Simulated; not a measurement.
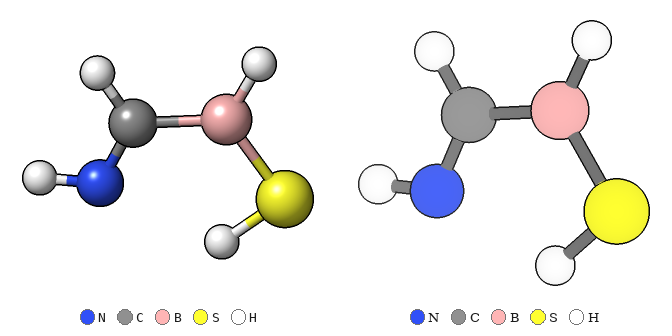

The same structure drawn twice, from different directions.

Description:

Formula CH4BNS. This geometry has Cs symmetry. All atoms lie on one plane. Coordination: 1 N bent; 1 C trigonal planar; 1 B trigonal planar; 1 S bent.

More results for the same structure follow; atom numbers are the same in all pictures, views and colours differ. Computed geometry: PBE0-D4/def2-TZVP optimisation. No frequency run is at hand to confirm it as a minimum.

## Geometry

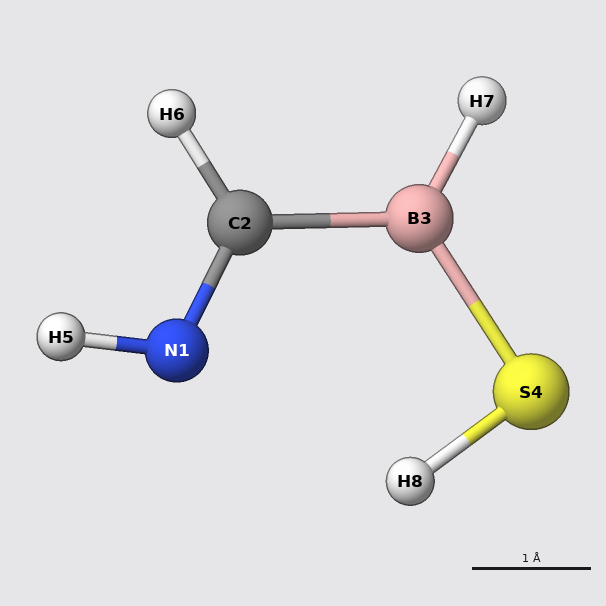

No frequency run is at hand to confirm it as a minimum.

Which atoms are bonded, and how long are the bonds?

| bond | length (Å) |
| --- | --- |
| N1–C2 | 1.272 |
| N1–H5 | 1.021 |
| C2–B3 | 1.581 |
| C2–H6 | 1.099 |
| B3–S4 | 1.760 |
| B3–H7 | 1.193 |
| S4–H8 | 1.354 |

## Electronic properties

No frequency run is at hand to confirm it as a minimum. Level of theory: RKS PBE0-D4/def2-TZVPP.

Give the LUMO energy (Kohn–Sham orbital) at this level.

Answer. −2.28 eV.

Give the dispersion correction at this level.

Answer. −12.6 kJ/mol.

What is the HOMO energy (Kohn–Sham orbital)?

Answer. −7.88 eV.

## Dipole moment

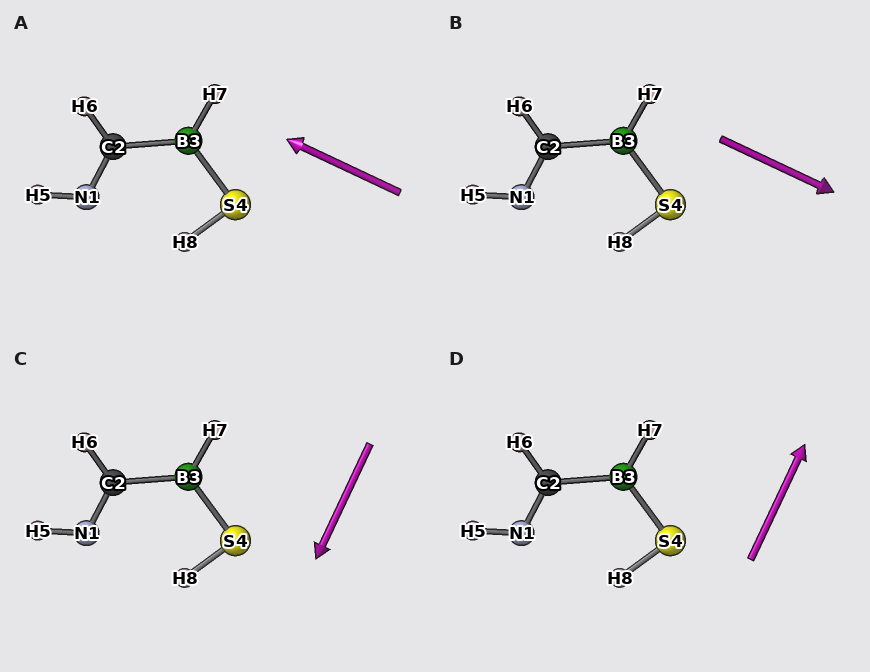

The same molecule four times, each with an arrow. No frequency run is at hand to confirm it as a minimum. Properties computed with RKS PBE0-D4/def2-TZVP.

Which arrow points along the dipole moment, from the negative to the positive end?

Answer. A. The dipole moment is 2.01 D; it points from the side of S4 to the side of H5, H6 (the outermost atoms at the two ends).

## Charges

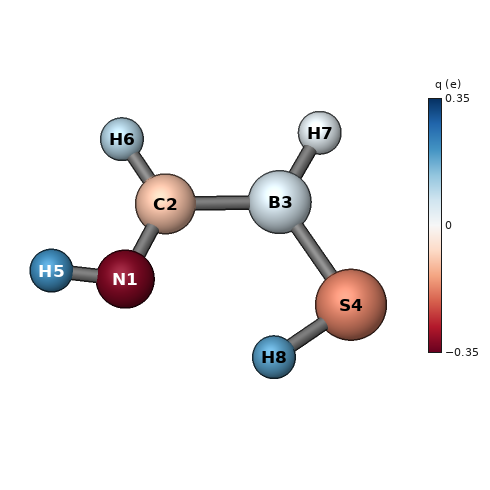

Atoms are coloured by their Mulliken charges. No frequency run is at hand to confirm it as a minimum. Method: RKS PBE0-D4/def2-TZVP.

Which atom carries the highest charge (most positive or least negative)?

Answer. H5 (0.21 e).

And the lowest?

Answer. N1 (−0.32 e).

Give the Mulliken charges atom by atom.

| atom | value (e) |
| --- | --- |
| N1 | −0.32 |
| C2 | −0.10 |
| B3 | 0.06 |
| S4 | −0.17 |
| H5 | 0.21 |
| H6 | 0.10 |
| H7 | 0.03 |
| H8 | 0.19 |

Mulliken values depend strongly on the basis set and can even reverse the polarity of a bond.

Wall time of the runs with 8 atoms in the input: PBE0-D4/def2-TZVPP, 3.6 s; PBE0-D4/def2-TZVP, 28 s. They ran on 2 threads of Arm Neoverse V1. Launch command: `dft run in.yaml --threads 2 --pin off --events-out ev --progress --plain --max-ram 4352MiB`. Each time covers all that its run computed. The hosts were shared, so the times are rough. The program was a development build.
